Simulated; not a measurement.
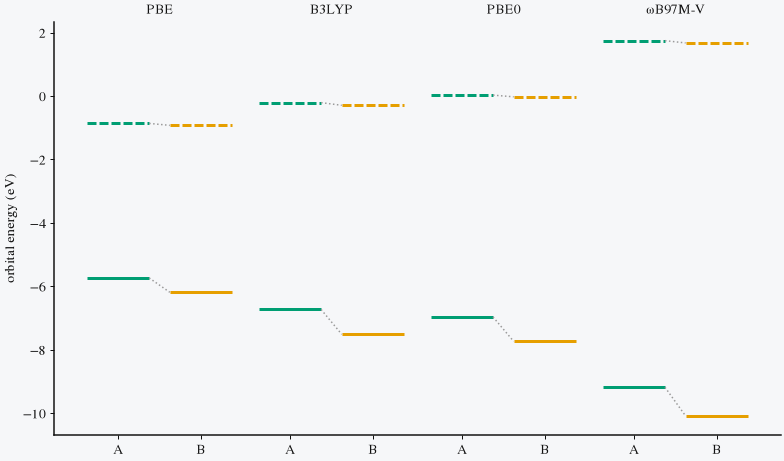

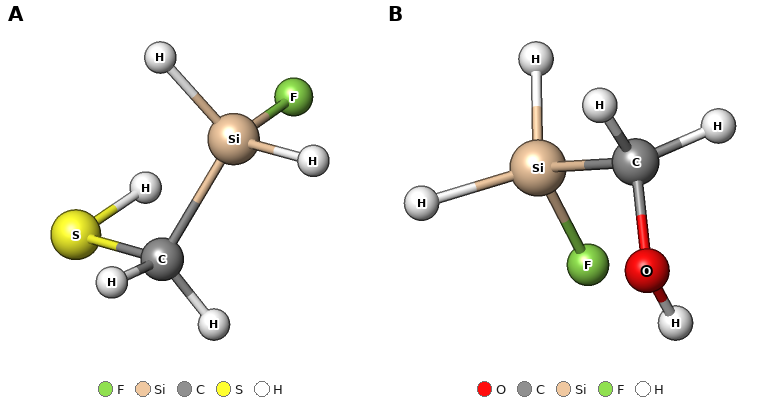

One change: A, CH₅FSSi (SMILES F[SiH2]CS), becomes B, CH₅FOSi (SMILES OC[SiH2]F). SH on C is replaced by OH. HOMO (solid) and LUMO (dashed) computed in def2-TZVPP at PBE0-D4/def2-TZVP geometries, both minima by their frequencies, gas phase. Empty levels above zero depend strongly on the basis.

What does the change do to HOMO and LUMO?

Answer. PBE: the HOMO falls by 0.45 eV, the LUMO falls by 0.06 eV, and the separation goes from 4.87 to 5.26 eV. B3LYP: the HOMO falls by 0.78 eV, the LUMO falls by 0.08 eV, and the separation goes from 6.52 to 7.22 eV. PBE0: the HOMO falls by 0.77 eV, the LUMO falls by 0.05 eV, and the separation goes from 7.00 to 7.71 eV. ωB97M-V: the HOMO falls by 0.91 eV, the LUMO falls by 0.07 eV, and the separation goes from 10.93 to 11.76 eV.

Do the functionals agree on the effect?

Answer. They agree on the direction for both levels; the HOMO shift lies between −0.91 and −0.45 eV and the LUMO shift between −0.08 and −0.05 eV, while the separations themselves differ by up to 6.5 eV between functionals.

Note: one conformer of each flexible molecule.
